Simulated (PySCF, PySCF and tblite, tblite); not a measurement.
# C5H7NO2: telling isomers apart by computed NMR, part 3 of 4

PySCF and tblite. Atoms count from 0. The steps go on from the part before.

### Step 16. Single-point energy, isomer B, conformer 1: B3LYP/def2-TZVP in chloroform

What the job is given:

```
{"job": {"xc": "B3LYP", "basis": "def2-TZVP", "solvent": "chloroform", "kind": "sp"}, "charge": 0, "multiplicity": 1}
C      2.203649    -0.371800    -1.000770
O      0.889474    -0.835167    -0.812224
C      0.289776    -0.354206     0.318855
C     -1.196234    -0.695240     0.355697
C     -1.390769     0.821275     0.165410
C     -1.949308     1.243538    -1.122534
N     -2.392271     1.570492    -2.140083
O      0.008982     1.052264     0.268902
H      2.853625    -0.648258    -0.149109
H      2.590606    -0.844144    -1.912558
H      2.226259     0.723799    -1.123332
H      0.899720    -0.574844     1.218196
H     -1.567951    -1.075900     1.314102
H     -1.520062    -1.334687    -0.473774
H     -1.949909     1.330865     0.968721
```

Log:

```text
coarse grid: 13008 points
cycle   1  E = -399.8996191183  dE =  1.217e+00  |g| = 9.147e-01  |ddm| = 3.066e+00
cycle   2  E = -399.5642706274  dE =  3.353e-01  |g| = 1.614e+00  |ddm| = 2.431e+00
cycle   3  E = -400.0372563458  dE = -4.730e-01  |g| = 2.429e-01  |ddm| = 1.754e+00
cycle   4  E = -400.0469628520  dE = -9.707e-03  |g| = 1.205e-01  |ddm| = 2.333e-01
cycle   5  E = -400.0497659616  dE = -2.803e-03  |g| = 2.439e-02  |ddm| = 1.127e-01
cycle   6  E = -400.0498819302  dE = -1.160e-04  |g| = 7.162e-03  |ddm| = 2.496e-02
cycle   7  E = -400.0498907287  dE = -8.799e-06  |g| = 2.427e-03  |ddm| = 6.490e-03
final grid: 127056 points
cycle   8  E = -400.0453861878  dE = -8.150e-05  |g| = 8.580e-03  |ddm| = 7.695e-02
cycle   9  E = -400.0453652863  dE =  2.090e-05  |g| = 1.395e-02  |ddm| = 1.568e-02
cycle  10  E = -400.0453994986  dE = -3.421e-05  |g| = 1.421e-03  |ddm| = 1.009e-02
cycle  11  E = -400.0453998765  dE = -3.779e-07  |g| = 3.624e-04  |ddm| = 1.337e-03
cycle  12  E = -400.0453998954  dE = -1.892e-08  |g| = 2.110e-04  |ddm| = 3.769e-04
cycle  13  E = -400.0453999031  dE = -7.698e-09  |g| = 7.208e-05  |ddm| = 2.206e-04
cycle  14  E = -400.0453999041  dE = -1.010e-09  |g| = 2.226e-05  |ddm| = 5.335e-05
cycle  15  E = -400.0453999042  dE = -8.981e-11  |g| = 3.442e-06  |ddm| = 1.865e-05
converged SCF energy = -400.0453999042
```

Wall time 65 s (1 thread of Intel Xeon at 2.50GHz, shared host); peak memory 1.1 GiB.

Key values: HOMO -7.93 eV, LUMO -0.43 eV; dipole 5.42 D.

### Step 17. Shieldings, isomer B, conformer 2: PBE0/pcSseg-1 in chloroform

What the job is given:

```
{"job": {"xc": "PBE0", "basis": "pcSseg-1", "solvent": "chloroform", "kind": "nmr", "pop": false}, "charge": 0, "multiplicity": 1}
C     -1.656165     0.818127    -0.539843
O     -1.535505    -0.582900    -0.612254
C     -0.327163    -1.120782    -0.279144
C      0.324528    -0.786912     1.079463
C      1.469602    -0.227840     0.220820
C      1.745328     1.205019     0.359533
N      1.934418     2.340235     0.479768
O      0.783519    -0.545134    -0.982855
H     -2.657991     1.068121    -0.910772
H     -1.566798     1.194564     0.494517
H     -0.903847     1.321291    -1.167045
H     -0.417172    -2.197565    -0.496511
H      0.588008    -1.654394     1.696417
H     -0.209255    -0.048415     1.689601
H      2.424079    -0.775425     0.309967
```

Log:

```text
coarse grid: 13008 points
cycle   1  E = -399.1970466450  dE =  1.263e+00  |g| = 8.076e-01  |ddm| = 3.490e+00
cycle   2  E = -398.9816617830  dE =  2.154e-01  |g| = 1.333e+00  |ddm| = 1.536e+00
cycle   3  E = -399.3093470000  dE = -3.277e-01  |g| = 2.109e-01  |ddm| = 1.039e+00
cycle   4  E = -399.3174074259  dE = -8.060e-03  |g| = 8.525e-02  |ddm| = 1.719e-01
cycle   5  E = -399.3188161253  dE = -1.409e-03  |g| = 1.510e-02  |ddm| = 5.996e-02
cycle   6  E = -399.3188594688  dE = -4.334e-05  |g| = 5.349e-03  |ddm| = 1.483e-02
cycle   7  E = -399.3188648251  dE = -5.356e-06  |g| = 1.321e-03  |ddm| = 4.203e-03
final grid: 127056 points
cycle   8  E = -399.3888312284  dE = -3.297e-05  |g| = 1.328e-02  |ddm| = 3.436e-02
cycle   9  E = -399.3887962540  dE =  3.497e-05  |g| = 1.954e-02  |ddm| = 2.029e-02
cycle  10  E = -399.3888629032  dE = -6.665e-05  |g| = 1.159e-03  |ddm| = 1.237e-02
cycle  11  E = -399.3888631730  dE = -2.698e-07  |g| = 2.548e-04  |ddm| = 9.869e-04
cycle  12  E = -399.3888631820  dE = -8.939e-09  |g| = 1.314e-04  |ddm| = 2.377e-04
cycle  13  E = -399.3888631849  dE = -2.942e-09  |g| = 3.912e-05  |ddm| = 1.110e-04
cycle  14  E = -399.3888631852  dE = -2.262e-10  |g| = 2.132e-05  |ddm| = 3.846e-05
converged SCF energy = -399.3888631852

GIAO shielding tensors (ppm)
atom      isotropic    diamagn.    paramagn.     s11        s22        s33       span
  0 C      137.172     247.921    -110.749    111.493    116.842    183.180     71.687
  1 O      259.895     394.615    -134.720    173.012    281.774    324.900    151.887
  2 C       81.459     244.518    -163.059     57.124     85.502    101.751     44.627
  3 C      152.987     252.765     -99.778    123.482    150.390    185.089     61.607
  4 C      124.998     248.982    -123.984    100.454    113.737    160.802     60.347
  5 C       57.396     260.641    -203.245    -64.542    -57.505    294.235    358.777
  6 N      -35.728     340.542    -376.270   -192.769   -176.471    262.056    454.825
  7 O      242.662     400.674    -158.012    176.151    254.174    297.661    121.510
  8 H       27.554      28.379      -0.824     23.445     25.811     33.407      9.962
  9 H       27.686      30.943      -3.256     24.292     26.344     32.424      8.132
 10 H       27.393      31.036      -3.643     23.712     26.295     32.171      8.459
 11 H       25.607      29.031      -3.424     20.796     26.188     29.838      9.042
 12 H       28.207      29.789      -1.581     25.327     25.860     33.434      8.107
 13 H       28.000      30.809      -2.809     25.107     27.711     31.181      6.074
 14 H       26.363      26.707      -0.344     22.376     26.204     30.509      8.133
```

It took 54 s on 1 thread of Intel Xeon at 2.50GHz, shared host; peak memory 1.1 GiB.

This run: HOMO -8.00 eV, LUMO -0.15 eV; dipole 4.11 D.

### Step 18. Single-point energy, isomer B, conformer 2: B3LYP/def2-TZVP in chloroform

The job, as its differences from that of step 17:

```diff
@@ -1,2 +1,2 @@
-{"job": {"xc": "PBE0", "basis": "pcSseg-1", "solvent": "chloroform", "kind": "nmr", "pop": false}, "charge": 0, "multiplicity": 1}
+{"job": {"xc": "B3LYP", "basis": "def2-TZVP", "solvent": "chloroform", "kind": "sp"}, "charge": 0, "multiplicity": 1}
 C     -1.656165     0.818127    -0.539843
```

Log:

```text
coarse grid: 13008 points
cycle   1  E = -399.8975402216  dE =  1.214e+00  |g| = 9.139e-01  |ddm| = 3.074e+00
cycle   2  E = -399.5587539403  dE =  3.388e-01  |g| = 1.620e+00  |ddm| = 2.418e+00
cycle   3  E = -400.0337991077  dE = -4.750e-01  |g| = 2.490e-01  |ddm| = 1.760e+00
cycle   4  E = -400.0442566824  dE = -1.046e-02  |g| = 1.197e-01  |ddm| = 2.303e-01
cycle   5  E = -400.0469959886  dE = -2.739e-03  |g| = 2.584e-02  |ddm| = 1.094e-01
cycle   6  E = -400.0471256134  dE = -1.296e-04  |g| = 7.441e-03  |ddm| = 2.569e-02
cycle   7  E = -400.0471356304  dE = -1.002e-05  |g| = 2.105e-03  |ddm| = 7.082e-03
cycle   8  E = -400.0471363266  dE = -6.962e-07  |g| = 6.258e-04  |ddm| = 2.006e-03
final grid: 127056 points
cycle   9  E = -400.0430403546  dE = -8.714e-05  |g| = 7.081e-03  |ddm| = 1.125e-01
cycle  10  E = -400.0430318220  dE =  8.533e-06  |g| = 9.816e-03  |ddm| = 1.105e-02
cycle  11  E = -400.0430501710  dE = -1.835e-05  |g| = 1.399e-03  |ddm| = 6.104e-03
cycle  12  E = -400.0430504616  dE = -2.905e-07  |g| = 6.015e-04  |ddm| = 1.691e-03
cycle  13  E = -400.0430505183  dE = -5.675e-08  |g| = 2.933e-04  |ddm| = 5.614e-04
cycle  14  E = -400.0430505359  dE = -1.759e-08  |g| = 5.713e-05  |ddm| = 2.529e-04
cycle  15  E = -400.0430505365  dE = -6.362e-10  |g| = 1.176e-05  |ddm| = 5.928e-05
converged SCF energy = -400.0430505365
```

Run time: 65 s. Hardware: 1 thread of Intel Xeon at 2.50GHz, shared host; peak memory 1.1 GiB.

This run: HOMO -7.77 eV, LUMO -0.46 eV; dipole 4.18 D.

### Step 19. Couplings, isomer B, conformer 1: B3LYP/pcSseg-1+pcJ-1

What the job is given:

```
{"job": {"xc": "B3LYP", "basis": {"default": "pcSseg-1", "H": "pcJ-1"}, "nuclei": ["H", "F", "P", "Si", "B"], "kind": "j"}, "charge": 0, "multiplicity": 1}
C      2.203649    -0.371800    -1.000770
O      0.889474    -0.835167    -0.812224
C      0.289776    -0.354206     0.318855
C     -1.196234    -0.695240     0.355697
C     -1.390769     0.821275     0.165410
C     -1.949308     1.243538    -1.122534
N     -2.392271     1.570492    -2.140083
O      0.008982     1.052264     0.268902
H      2.853625    -0.648258    -0.149109
H      2.590606    -0.844144    -1.912558
H      2.226259     0.723799    -1.123332
H      0.899720    -0.574844     1.218196
H     -1.567951    -1.075900     1.314102
H     -1.520062    -1.334687    -0.473774
H     -1.949909     1.330865     0.968721
```

Log:

```text
coarse grid: 13008 points
cycle   1  E = -399.6122088155  dE =  1.233e+00  |g| = 9.098e-01  |ddm| = 3.247e+00
cycle   2  E = -399.2349016448  dE =  3.773e-01  |g| = 1.659e+00  |ddm| = 2.050e+00
cycle   3  E = -399.7476300324  dE = -5.127e-01  |g| = 3.017e-01  |ddm| = 1.461e+00
cycle   4  E = -399.7643385695  dE = -1.671e-02  |g| = 1.174e-01  |ddm| = 2.510e-01
cycle   5  E = -399.7670263708  dE = -2.688e-03  |g| = 2.334e-02  |ddm| = 9.213e-02
cycle   6  E = -399.7671337498  dE = -1.074e-04  |g| = 7.880e-03  |ddm| = 2.342e-02
cycle   7  E = -399.7671444985  dE = -1.075e-05  |g| = 2.700e-03  |ddm| = 7.093e-03
cycle   8  E = -399.7671457245  dE = -1.226e-06  |g| = 4.949e-04  |ddm| = 2.024e-03
final grid: 127056 points
cycle   9  E = -399.8521213714  dE = -4.343e-05  |g| = 7.393e-03  |ddm| = 2.422e-02
cycle  10  E = -399.8521110938  dE =  1.028e-05  |g| = 1.061e-02  |ddm| = 1.108e-02
cycle  11  E = -399.8521321020  dE = -2.101e-05  |g| = 1.172e-03  |ddm| = 6.899e-03
cycle  12  E = -399.8521323648  dE = -2.627e-07  |g| = 1.992e-04  |ddm| = 1.067e-03
cycle  13  E = -399.8521323689  dE = -4.131e-09  |g| = 1.361e-04  |ddm| = 2.146e-04
cycle  14  E = -399.8521323721  dE = -3.196e-09  |g| = 3.813e-05  |ddm| = 1.140e-04
cycle  15  E = -399.8521323723  dE = -2.158e-10  |g| = 1.975e-05  |ddm| = 3.843e-05
converged SCF energy = -399.8521323723

Indirect spin-spin couplings (Hz)
  i      j    bonds     total        FC       PSO       DSO        SD
  8 H    9 H    2    -12.819   -12.567     2.199    -2.451         -
  8 H   10 H    2     -9.564    -9.402     2.064    -2.227         -
  8 H   11 H    4      0.434     0.172    -1.526     1.788         -
  8 H   13 H    5     -0.210    -0.000     1.004    -1.213         -
  8 H   14 H    6     -0.204    -0.020     0.986    -1.169         -
  9 H   10 H    2    -12.433   -12.208     2.191    -2.416         -
  9 H   11 H    4     -0.620    -0.311     1.456    -1.765         -
  9 H   12 H    5     -0.240    -0.023     1.145    -1.362         -
  9 H   13 H    5     -0.160    -0.025     0.614    -0.750         -
  9 H   14 H    6     -0.251    -0.028     1.169    -1.392         -
 10 H   11 H    4      0.571     0.716     0.409    -0.554         -
 10 H   12 H    5     -0.300    -0.060     1.192    -1.432         -
 10 H   13 H    5     -0.247    -0.037     0.930    -1.140         -
 10 H   14 H    6     -0.195    -0.028     0.886    -1.053         -
 11 H   12 H    3      6.250     6.184    -0.169     0.235         -
 11 H   13 H    3      2.595     2.876     1.790    -2.070         -
 11 H   14 H    4     -0.365    -0.161     0.980    -1.184         -
 12 H   13 H    2    -12.822   -12.767     2.185    -2.240         -
 12 H   14 H    3      9.544     9.464    -0.233     0.313         -
 13 H   14 H    3      4.637     4.906     1.793    -2.062         -
```

It took 61 s on 1 thread of Intel Xeon at 2.50GHz, shared host; peak memory 0.98 GiB.

Key values: HOMO -8.04 eV, LUMO -0.26 eV; dipole 4.44 D.

### Step 20. Couplings, isomer B, conformer 2: B3LYP/pcSseg-1+pcJ-1

What the job is given:

```
{"job": {"xc": "B3LYP", "basis": {"default": "pcSseg-1", "H": "pcJ-1"}, "nuclei": ["H", "F", "P", "Si", "B"], "kind": "j"}, "charge": 0, "multiplicity": 1}
C     -1.656165     0.818127    -0.539843
O     -1.535505    -0.582900    -0.612254
C     -0.327163    -1.120782    -0.279144
C      0.324528    -0.786912     1.079463
C      1.469602    -0.227840     0.220820
C      1.745328     1.205019     0.359533
N      1.934418     2.340235     0.479768
O      0.783519    -0.545134    -0.982855
H     -2.657991     1.068121    -0.910772
H     -1.566798     1.194564     0.494517
H     -0.903847     1.321291    -1.167045
H     -0.417172    -2.197565    -0.496511
H      0.588008    -1.654394     1.696417
H     -0.209255    -0.048415     1.689601
H      2.424079    -0.775425     0.309967
```

Log:

```text
coarse grid: 13008 points
cycle   1  E = -399.6094163195  dE =  1.230e+00  |g| = 9.108e-01  |ddm| = 3.247e+00
cycle   2  E = -399.2241506459  dE =  3.853e-01  |g| = 1.673e+00  |ddm| = 2.141e+00
cycle   3  E = -399.7444662432  dE = -5.203e-01  |g| = 3.009e-01  |ddm| = 1.542e+00
cycle   4  E = -399.7610546261  dE = -1.659e-02  |g| = 1.204e-01  |ddm| = 2.504e-01
cycle   5  E = -399.7638581836  dE = -2.804e-03  |g| = 2.595e-02  |ddm| = 9.626e-02
cycle   6  E = -399.7639923155  dE = -1.341e-04  |g| = 7.886e-03  |ddm| = 2.438e-02
cycle   7  E = -399.7640036057  dE = -1.129e-05  |g| = 2.351e-03  |ddm| = 6.983e-03
cycle   8  E = -399.7640045212  dE = -9.156e-07  |g| = 5.981e-04  |ddm| = 1.946e-03
final grid: 127056 points
cycle   9  E = -399.8498227175  dE = -4.757e-05  |g| = 7.173e-03  |ddm| = 3.081e-02
cycle  10  E = -399.8498123505  dE =  1.037e-05  |g| = 1.043e-02  |ddm| = 1.077e-02
cycle  11  E = -399.8498328912  dE = -2.054e-05  |g| = 1.257e-03  |ddm| = 6.822e-03
cycle  12  E = -399.8498331607  dE = -2.695e-07  |g| = 4.926e-04  |ddm| = 1.234e-03
cycle  13  E = -399.8498331964  dE = -3.572e-08  |g| = 2.687e-04  |ddm| = 4.438e-04
cycle  14  E = -399.8498332118  dE = -1.532e-08  |g| = 3.718e-05  |ddm| = 2.063e-04
cycle  15  E = -399.8498332120  dE = -2.558e-10  |g| = 1.235e-05  |ddm| = 3.795e-05
converged SCF energy = -399.8498332120

Indirect spin-spin couplings (Hz)
  i      j    bonds     total        FC       PSO       DSO        SD
  8 H    9 H    2    -13.466   -13.275     2.033    -2.223         -
  8 H   10 H    2    -13.254   -13.062     2.067    -2.259         -
  8 H   11 H    4     -0.767    -0.479     1.666    -1.954         -
  8 H   12 H    5     -0.348    -0.099     1.262    -1.511         -
  8 H   13 H    5     -0.284    -0.146     0.652    -0.790         -
  8 H   14 H    6     -0.227     0.025     1.330    -1.582         -
  9 H   10 H    2     -9.477    -9.376     1.806    -1.907         -
  9 H   11 H    4     -1.107    -0.755     1.622    -1.974         -
  9 H   12 H    5     -0.195    -0.078     0.689    -0.805         -
  9 H   14 H    6     -0.235    -0.038     1.062    -1.259         -
 10 H   11 H    4     -1.187    -0.827     1.568    -1.928         -
 10 H   12 H    5     -0.299    -0.044     1.312    -1.567         -
 10 H   13 H    5     -0.157    -0.114    -0.041    -0.002         -
 10 H   14 H    6     -0.209    -0.019     1.026    -1.216         -
 11 H   12 H    3      6.969     6.877    -0.272     0.364         -
 11 H   13 H    3      4.364     4.657     1.845    -2.137         -
 11 H   14 H    4     -0.615    -0.466     0.677    -0.826         -
 12 H   13 H    2    -14.055   -14.054     2.058    -2.059         -
 12 H   14 H    3      9.329     9.257    -0.244     0.315         -
 13 H   14 H    3      5.902     6.184     1.812    -2.094         -
```

Run time: 64 s. Hardware: 1 thread of Intel Xeon at 2.50GHz, shared host; peak memory 0.98 GiB.

This run: HOMO -7.89 eV, LUMO -0.37 eV; dipole 3.38 D.

### Step 21. The ensemble, isomer B: properties at PBE0/pcSseg-1 in chloroform

What the job is given:

```
{"job": {"study": "conf", "smiles": "CO[C@@H]1C[C@H](C#N)O1", "search": {"seed": 7788, "n_embed": 60, "ff_keep": 14, "window": 2.5, "nmax": 4, "temps": [250, 298.15, 350], "t_ref": 298.15, "order": 0.002, "geom": true}, "level": {"nmr": {"xc": "PBE0", "basis": "pcSseg-1", "solvent": "chloroform"}, "sp": {"xc": "B3LYP", "basis": "def2-TZVP", "solvent": "chloroform"}, "j": {"xc": "B3LYP", "basis": {"default": "pcSseg-1", "H": "pcJ-1"}, "nuclei": ["H", "F", "P", "Si", "B"], "top": 4}}, "kind": "conf"}, "charge": 0, "multiplicity": 1}
C      2.203649    -0.371800    -1.000770
O      0.889474    -0.835167    -0.812224
C      0.289776    -0.354206     0.318855
C     -1.196234    -0.695240     0.355697
C     -1.390769     0.821275     0.165410
C     -1.949308     1.243538    -1.122534
N     -2.392271     1.570492    -2.140083
O      0.008982     1.052264     0.268902
H      2.853625    -0.648258    -0.149109
H      2.590606    -0.844144    -1.912558
H      2.226259     0.723799    -1.123332
H      0.899720    -0.574844     1.218196
H     -1.567951    -1.075900     1.314102
H     -1.520062    -1.334687    -0.473774
H     -1.949909     1.330865     0.968721
```

Log:

```text
conformer  sym    E(xTB)   E(DFT)   G(298.15 K)  weight  dipole/D
    1     C1      0.000    0.000    0.000   0.7752    5.418
    2     C1      0.396    0.475    0.733   0.2248    4.183

mean shielding (ppm) by class
class atoms           250 K   298.15 K      350 K
  0 C  0            131.773    131.964    132.123
  1 O  1            253.265      253.5    253.694
  2 C  2             79.396     79.469     79.529
  3 C  3            149.097    149.235     149.35
  4 C  4            122.084    122.187    122.273
  5 C  5             57.433     57.432     57.431
  6 N  6            -34.938    -34.966    -34.989
  7 O  7            241.692    241.726    241.755
  8 H  8,9,10        27.728     27.722     27.716
  9 H  11             26.03     26.015     26.002
 10 H  12            27.967     27.976     27.983
 11 H  13            28.628     28.606     28.587
 12 H  14            26.257     26.261     26.264
```

The search (ETKDG and KDG, MMFF94s, GFN2-xTB) embedded 60 structures, kept 3 distinct ones after the force field and 3 after xTB; 2 were carried on (window 2.5 kcal/mol at the search's own energies). Energies: B3LYP/def2-TZVP in chloroform with D3(BJ).

The conformers at 298 K:

| no. | group | mirror pair | ΔE xTB | ΔE DFT | ΔG | weight (%) | μ (D) | C0–O1–C2–O7 (°) | A, B, C (GHz) |
| --- | --- | --- | --- | --- | --- | --- | --- | --- | --- |
| 1 | C1 | no | 0.00 | 0.00 | 0.00 | 77.5 | 5.42 | 68 | 3.80, 1.45, 1.27 |
| 2 | C1 | no | 0.40 | 0.47 | 0.73 | 22.5 | 4.18 | -53 | 3.50, 1.68, 1.37 |

Energies in kcal/mol. ΔG holds xTB vibrations and rotation, symmetry numbers and mirror pairs.

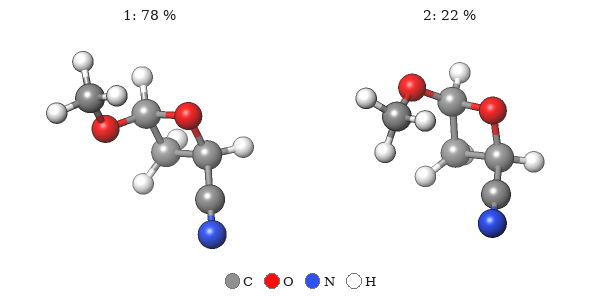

Conformers, most populated first.

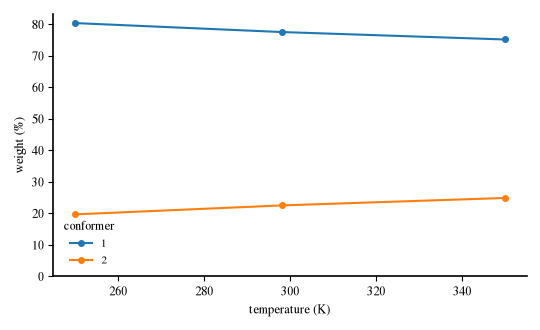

Weights against temperature.

How the weights hang on the way they are made:

| scheme | 1 | 2 | mean μ (D) |
| --- | --- | --- | --- |
| DFT free energy | 78 | 22 | 5.14 |
| DFT energy, symmetry counted | 69 | 31 | 5.04 |
| DFT energy alone | 69 | 31 | 5.04 |
| xTB energy, symmetry counted | 66 | 34 | 5.00 |
| xTB free energy | 75 | 25 | 5.11 |
| lowest conformer only | 100 | 0 | 5.42 |
| equal weights | 50 | 50 | 4.80 |
| conformers found from three starts alone | 100 | 0 | 5.42 |

Shifts against references run at the same level ($^{15}$N NH3 267.8, $^{17}$O H2O 341.0, $^{13}$C TMS 185.2, $^{1}$H TMS 31.25 ppm of shielding), by class of atoms, at 298 K:

| atoms | environment | no. 1 | no. 2 | average |
| --- | --- | --- | --- | --- |
| C5 | nitrile carbon | 127.7 | 127.8 | 127.7 |
| C2 | sp3 carbon bearing two oxygens | 106.3 | 103.7 | 105.7 |
| C4 | sp3 CH bonded to O, α to a nitrile | 63.8 | 60.2 | 63.0 |
| C0 | methyl carbon bonded to O | 54.7 | 48.0 | 53.2 |
| C3 | sp3 CH2 in a ring | 37.0 | 32.2 | 35.9 |
| H11 | hydrogen on an sp3 carbon bearing two oxygens | 5.11 | 5.64 | 5.23 |
| H14 | hydrogen on an sp3 CH bonded to O, α to a nitrile | 5.02 | 4.88 | 4.99 |
| H8, H9, H10 | hydrogen on a methyl carbon bonded to O | 3.47 | 3.70 | 3.52 |
| H12 | hydrogen on an sp3 CH2 in a ring | 3.34 | 3.04 | 3.27 |
| H13 | hydrogen on an sp3 CH2 in a ring | 2.46 | 3.25 | 2.64 |
| O7 | ether oxygen | 99.5 | 98.3 | 99.2 |
| O1 | ether oxygen | 89.3 | 81.1 | 87.5 |
| N6 | nitrile nitrogen | 302.5 | 303.5 | 302.8 |

Couplings (Hz, B3LYP/pcSseg-1+pcJ-1; one pair named for each class, the eight largest averages at most for each number of bonds), from conformers that hold 100 % of the weight:

| pair | bonds | no. 1 | no. 2 | average |
| --- | --- | --- | --- | --- |
| H12–H13 | 2 | -12.8 | -14.1 | -13.1 |
| H8–H9 | 2 | -11.6 | -12.1 | -11.7 |
| H12–H14 | 3 | 9.5 | 9.3 | 9.5 |
| H11–H12 | 3 | 6.2 | 7.0 | 6.4 |
| H13–H14 | 3 | 4.6 | 5.9 | 4.9 |
| H11–H13 | 3 | 2.6 | 4.4 | 3.0 |

Effective distances for nuclear Overhauser effects, ⟨r⁻⁶⟩^(−1/6) as a mean over all pairs of two classes, so longer than the nearest pair where a class holds remote atoms (Å): H12···H13 1.80; H12···H14 2.46; H11···H12 2.51; H8···H11 2.82; H11···H13 3.05; H13···H14 3.06; H8···H13 3.24; H11···H14 3.40.

(Continued in part 4 of 4.)
